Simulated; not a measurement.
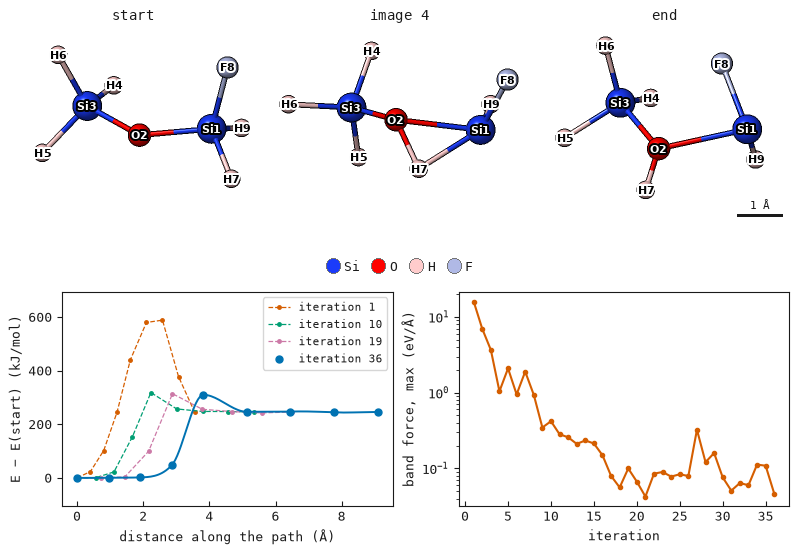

A search for the minimum-energy path of Si$_{2}$H$_{5}$OF by the nudged elastic band. Images are numbered from 0 (start) to 8 (end). The plot follows the band through its iterations. The picture is a ball-and-stick view, seen from a free direction.

Computed with RKS PBE-D4/6-31G*. Run with 7 movable images; climbing image; force threshold 0.05 eV/Å; iteration limit 60; starting path through a guess of the saddle point.

### Judge this run.

The run is converged, with reservations. The band converged in 36 iterations. The largest component of the band force went from 16 to 0.047 eV/Å. The climbing image converged on the top of the path. Its vibrational analysis gives one imaginary mode (1296i cm⁻¹), as a transition state must have. The first iteration put the highest image at 588.5 kJ/mol. Forward barrier 310.1 kJ/mol, backward barrier 64.1 kJ/mol, with image 4 at the top; the reaction energy is +246.0 kJ/mol.

Cost: 8.2 min on 1 thread of Arm Neoverse V2, on a shared host, peak memory 0.15 GiB.
